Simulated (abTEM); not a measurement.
# Simulated microscope pictures of CsHgCl₃ along [001]

CsHgCl₃ in the cubic space group Pm3̄m; a = 5.407 Å. Multislice simulation (abTEM) with 200 keV electrons focused to a probe of 25 mrad half-angle, through 43 Å of crystal along [001], averaged over 2 snapshots of vibrating atoms. The potential is that of free atoms plus the change by bonding from a PBE density from GPAW (a 450 eV cutoff and 4 × 4 × 4 k-points). The annular bright-field detector collects from 12 to 25 mrad.

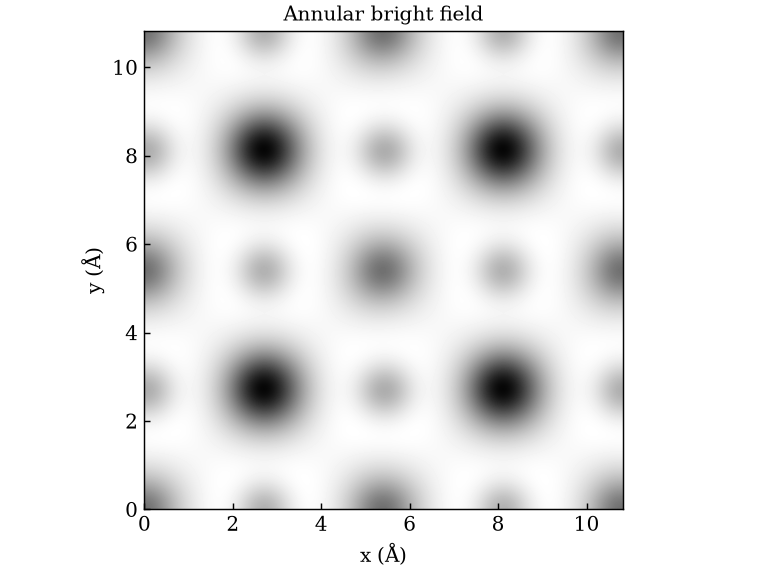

**The picture is made of Cl, Cs and Hg/Cl columns. Which are the darkest spots in the annular bright field?** The Hg/Cl columns, 43 % under the open gap; the others are 24 % under it at most.

**How far apart are neighbouring Hg/Cl columns in a horizontal row?** 5.41 Å.

Whether CsHgCl₃ takes this structure at room conditions isn't tested here.

The run (abTEM, STEM image, CsHgCl3) took 43 s on 1 thread of Intel Xeon Platinum 8488C (Sapphire Rapids), shared host.
